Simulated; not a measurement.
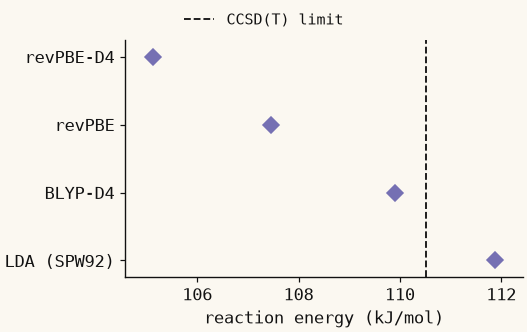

Electronic reaction energy of C₂H₅F₃Si (CC[Si](F)(F)F) + InH₃Se ([SeH][InH2]) → SiHSeF₃ (F[Si](F)(F)[SeH]) + C₂H₇In (C[CH2][InH2]) (SMILES in brackets) at several levels (functionals in def2-TZVPP unless a basis is named), isolated molecules at PBE0-D4 triple-zeta geometries, minima by their frequencies, no zero-point or thermal terms. The line is frozen-core CCSD(T) at the basis limit (MP2 extrapolated from triple and quadruple zeta, plus CCSD(T) less MP2 in a smaller set). No dispersion term is added to revPBE. Core potentials past Kr.

**Which level comes closest to the line (CCSD(T) limit), and which misses most?**

Closest BLYP-D4 (109.9 kJ/mol), against 110.5 kJ/mol; farthest revPBE-D4 (105.1 kJ/mol).

**Give the values.**

```
        level  kJ/mol  less CCSD(T) limit
    revPBE-D4   105.1                −5.4
       revPBE   107.4                −3.1
      BLYP-D4   109.9                −0.6
  LDA (SPW92)   111.9                 1.4
CCSD(T) limit   110.5                 0.0
```

Caveats: no scalar relativity up to krypton; outer-core shells are correlated without core-valence functions, which makes the correlated values less sure; spin-orbit coupling is left out, and with In it can shift these values.
